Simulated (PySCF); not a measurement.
## Single-point calculation of CH5B

CH5B, computed with RPA/STO-3G, RHF (PySCF 2.14.0).

The geometry comes from this level: GFN2-xTB.

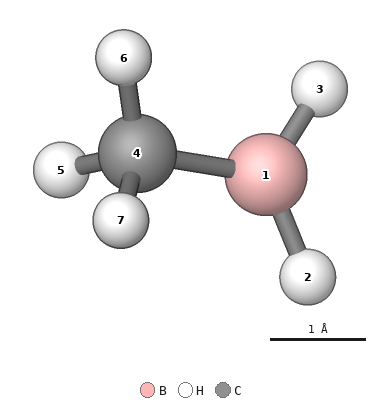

*The input geometry (ball-and-stick view, seen at a tilt; atoms are numbered from 1 in the order of the input).*

Input file (run.py):
```python
# BH2Me
from pyscf import gto, scf
from pyscf.gw.rpa import RPA

mol = gto.Mole()
mol.atom = 'geometry.xyz'
mol.max_memory = 1860
mol.basis = 'sto-3g'
mol.charge = 0
mol.verbose = 4
mol.build()

calc0 = scf.RHF(mol)
calc0.conv_tol = 1e-10
calc0.kernel()
if not calc0.converged:
    calc0 = calc0.newton().run(calc0.mo_coeff, calc0.mo_occ)

rpa = RPA(calc0, frozen=2)
rpa.kernel()
e_exx = calc0.e_tot
e_final = e_exx + rpa.e_corr
print('E(%s) = %.9f' % ('RPA', e_final))
```

File geometry.xyz:
```
7
CH5B
B      0.444840     0.781100     0.006260
H      1.614940     0.782320     0.008990
H     -0.129680     1.798100    -0.061390
C     -0.337160    -0.573970     0.039720
H     -0.405600    -0.929380    -0.991140
H     -1.358290    -0.496260     0.405500
H      0.170950    -1.361910     0.592050
```

Machine: 1 thread of Arm Neoverse V1, 24 GiB of memory available, shared host.

Run as:
```bash
OMP_NUM_THREADS=1 python run.py
```

Log:
```
PySCF version 2.14.0

[INPUT] num. atoms = 7
[INPUT] num. electrons = 16
[INPUT] charge = 0
[INPUT] spin (= nelec alpha-beta = 2S) = 0
[INPUT] symmetry False subgroup None
[INPUT] Mole.unit = angstrom
[INPUT] Symbol           X                Y                Z      unit          X                Y                Z       unit  Magmom
[INPUT]  1 B      0.444840000000   0.781100000000   0.006260000000 AA    0.840625769252   1.476065075898   0.011829685540 Bohr   0.0
[INPUT]  2 H      1.614940000000   0.782320000000   0.008990000000 AA    3.051794307605   1.478370541770   0.016988637860 Bohr   0.0
[INPUT]  3 H     -0.129680000000   1.798100000000  -0.061390000000 AA   -0.245059683834   3.397916544580  -0.116010286787 Bohr   0.0
[INPUT]  4 C     -0.337160000000  -0.573970000000   0.039720000000 AA   -0.637140060158  -1.084646103717   0.075059921668 Bohr   0.0
[INPUT]  5 H     -0.405600000000  -0.929380000000  -0.991140000000 AA   -0.766472916124  -1.756273665648  -1.872983151101 Bohr   0.0
[INPUT]  6 H     -1.358290000000  -0.496260000000   0.405500000000 AA   -2.566796097735  -0.937795486577   0.766283943511 Bohr   0.0
[INPUT]  7 H      0.170950000000  -1.361910000000   0.592050000000 AA    0.323048680994  -2.573636906306   1.118812352049 Bohr   0.0

nuclear repulsion = 31.9310126095017
number of shells = 11
number of NR pGTOs = 45
number of NR cGTOs = 15
basis = sto-3g
ecp = {}

******** <class 'pyscf.scf.hf.RHF'> ********
method = RHF
initial guess = minao
damping factor = 0
level_shift factor = 0
DIIS = <class 'pyscf.scf.diis.CDIIS'>
diis_start_cycle = 1
diis_space = 8
diis_damp = 0
SCF conv_tol = 1e-10
SCF conv_tol_grad = None
SCF max_cycles = 50
direct_scf = True
direct_scf_tol = 1e-13
Set gradient conv threshold to 1e-05
Initial guess from minao.
init E= -64.5868777108878
  HOMO = -0.296728055288151  LUMO = 0.143060644664526  gap/eV = 11.96726
cycle= 1 E= -64.6486682948226  delta_E= -0.0618  |g|= 0.197  |ddm|= 2.69
  HOMO = -0.428306070038131  LUMO = 0.238918818628546  gap/eV = 18.15611
cycle= 2 E= -64.6661896195337  delta_E= -0.0175  |g|= 0.0485  |ddm|= 0.341
  HOMO = -0.430900368835911  LUMO = 0.254828412989287  gap/eV = 18.65963
cycle= 3 E= -64.6673988868868  delta_E= -0.00121  |g|= 0.00814  |ddm|= 0.0995
  HOMO = -0.430864909724201  LUMO = 0.253815071415181  gap/eV = 18.63109
cycle= 4 E= -64.6674261320499  delta_E= -2.72e-05  |g|= 0.00102  |ddm|= 0.0142
  HOMO = -0.43099334514708  LUMO = 0.253372872373731  gap/eV = 18.62255
cycle= 5 E= -64.6674268856324  delta_E= -7.54e-07  |g|= 0.000263  |ddm|= 0.00191
  HOMO = -0.430939732394684  LUMO = 0.253517638325656  gap/eV = 18.62503
cycle= 6 E= -64.6674269432584  delta_E= -5.76e-08  |g|= 3.06e-05  |ddm|= 0.000669
  HOMO = -0.430942327962068  LUMO = 0.253515984175612  gap/eV = 18.62506
cycle= 7 E= -64.667426944178  delta_E= -9.2e-10  |g|= 8.83e-06  |ddm|= 7.28e-05
  HOMO = -0.430942105661142  LUMO = 0.253516051850721  gap/eV = 18.62506
cycle= 8 E= -64.6674269442877  delta_E= -1.1e-10  |g|= 1.77e-06  |ddm|= 2.67e-05
  HOMO = -0.430942167395473  LUMO = 0.253515984765652  gap/eV = 18.62505
cycle= 9 E= -64.6674269442918  delta_E= -4.18e-12  |g|= 1.08e-07  |ddm|= 6.2e-06
  HOMO = -0.430942168502366  LUMO = 0.253515976760644  gap/eV = 18.62505
```

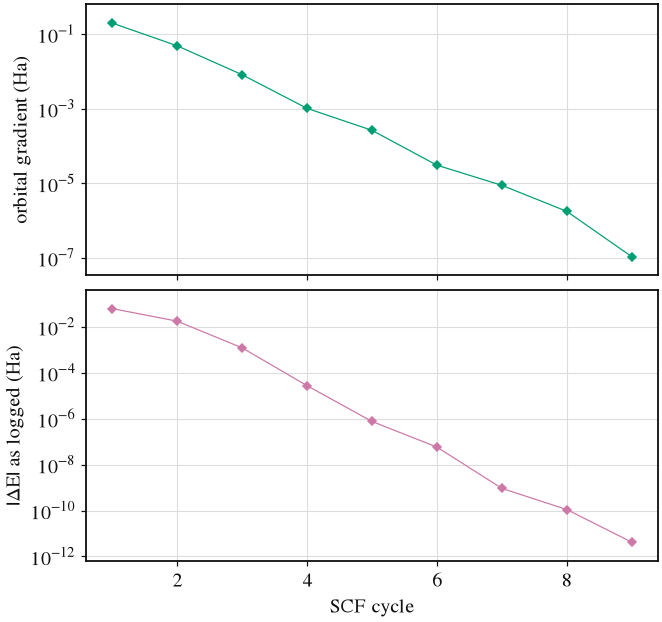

*Convergence of the self-consistent field: orbital gradient and size of the energy change against the SCF cycle.*

The residual falls at every step.

```
Extra cycle  E= -64.6674269442918  delta_E=    0  |g|= 3.28e-08  |ddm|= 1.83e-07
converged SCF energy = -64.6674269442918

******** <class 'pyscf.gw.rpa.RPA'> ********
method = RPA
nocc = 6  nmo = 13
frozen orbitals = 2
mem_avail = 1735.84  mem_blk = 0.00  auxlen = 166

******** <class 'pyscf.df.df.DF'> ********
auxbasis = auxmol.basis = {'H': 'def2-svp-ri', 'B': 'def2-svp-ri', 'C': 'def2-svp-ri'}
Lowest orbital energy difference:  6.8446e-01
E(RPA) = -64.7920284104072  E_corr = -0.122970134758584  E_hf = -64.6690582756486
E(RPA) = -64.790397079
```

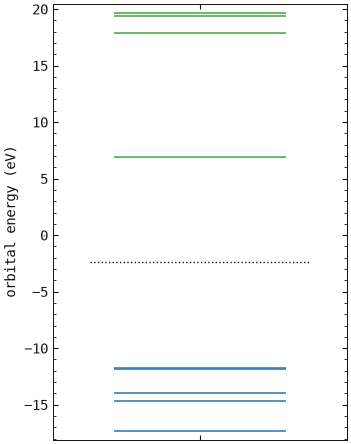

*Orbital energies near the frontier (SCF reference); the dotted line parts filled from empty levels, and levels within 0.02 eV of each other stand side by side.*

Highest filled −11.73 eV, lowest empty 6.90 eV, 18.63 eV apart.

Results in brief:

| quantity | value |
| --- | --- |
| outcome | converged |
| total energy | −64.790397 hartree |
| SCF energy | −64.667427 hartree |
| correlation energy | −0.122970 hartree |
| basis functions | 15 |
| HOMO of the SCF reference | −11.73 eV |
| LUMO of the SCF reference | 6.90 eV |
| wall time | 0.85 s |
| peak memory | 0.12 GiB |
